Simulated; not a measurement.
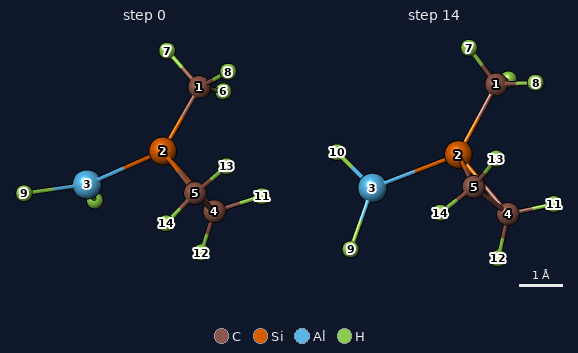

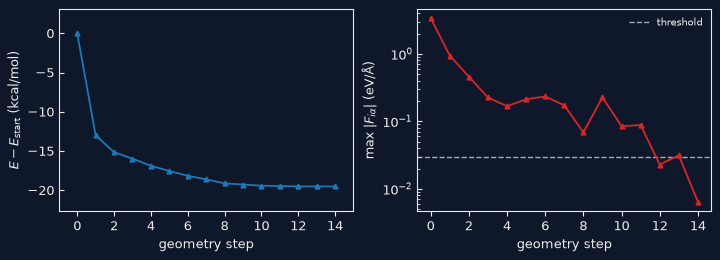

First and last geometry of a relaxation of C$_{3}$H$_{9}$AlSi (coarse preliminary run), with the history of the run. The picture is a ball-and-stick view, seen from a free direction.

The start comes from a force field.

Level of theory: RKS PBE-D4/def2-SVP. Settings: force threshold 0.03 eV/Å; at most 200 steps.

What do the curves and the structures tell?

Answer. It converged. Over 14 geometry steps the energy falls by 19.5 kcal/mol. Largest force component: 3.4 eV/Å at the start, 0.0064 eV/Å at the end. The largest move after the best rigid fit is that of H10, 1.63 Å. Largest moves by element: H 1.63 Å, Si 0.39 Å, C 0.29 Å, Al 0.15 Å. Some distances before and after: C1–Si2 1.804 → 1.897 Å, C4–H11 1.195 → 1.104 Å, Si2–Al3 2.330 → 2.398 Å, Si2–C4 1.869 → 1.924 Å. Among the angles between lasting bonds that change: H13–C5–H14 124.0° → 113.1°, Al3–Si2–C4 105.9° → 114.4°, Al3–Si2–C5 122.9° → 114.4°.

A run of the calculation behind this (14 atoms in its input) took 25 s on 4 threads of Arm Neoverse V1. Launch command: `dft run in.yaml --threads 4 --pin off --events-out ev --progress --plain --max-ram 10444MiB`. The host was shared with other jobs. The program was a development build.
